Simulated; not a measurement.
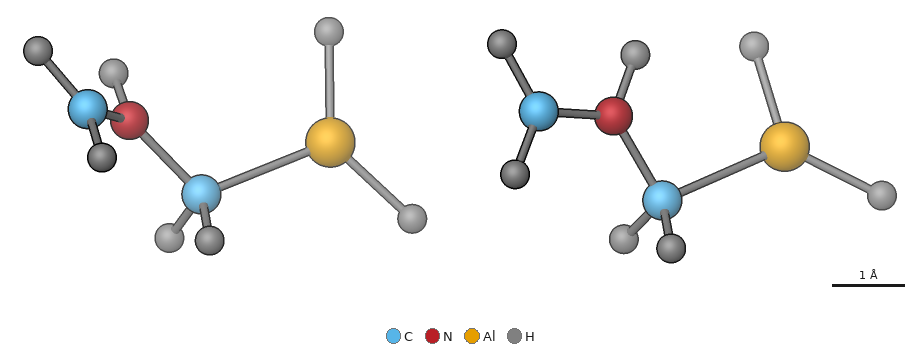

Two geometries of C₂H₇AlN (charge +1), drawn at one scale. One is the start of a relaxation, the other its converged end. Style: ball-and-stick. Shown at a tilt.

Level of theory: RHF/6-31G* in the program. Set-up: no spin polarisation; force threshold 0.015 eV/Å; at most 40 steps.

Q: Which geometry has the lower energy?

A: The left one is the relaxed one. The run was meant to prepare an end point of a later path (torsion) calculation, from a guessed geometry; whether the relaxed structure still is that end point isn't judged here. The energy falls by 45.2 kJ/mol in 16 accepted moves (21 points after the start). The largest force component goes from 2.6 to 0.0028 eV/Å. The line search rejected the trial steps at points 9, 12, 15, 18, 20 of the run, counted from 0. The atom that moves furthest after the best rigid fit is an H atom (1.02 Å). Largest moves by element: H 1.02 Å, N 0.41 Å, C 0.23 Å, Al 0.17 Å. Near-neighbour distances that change, for instance: C–N 1.404 → 1.478 Å, Al–C 2.111 → 2.041 Å, Al–H 1.531 → 1.564 Å, Al–H 1.544 → 1.572 Å. Bond angles that change, for instance: C–Al–H 128.2° → 115.2°, N–C–Al 102.3° → 115.1°, C–Al–H 104.7° → 113.4°. Among other motions, groups turn about C–N by about 40°.

Run time: the run behind this (11 atoms in its input) took 1.9 min on one thread of Intel Xeon at 2.5 GHz (Skylake/Cascade Lake). Launch command: `dft run input.yaml --threads 1 --pin off --max-ram 2048MiB --backend cpu --events-out ev --progress --plain --runs-dir out`. The host was shared, so the time is rough. The program was a development build.
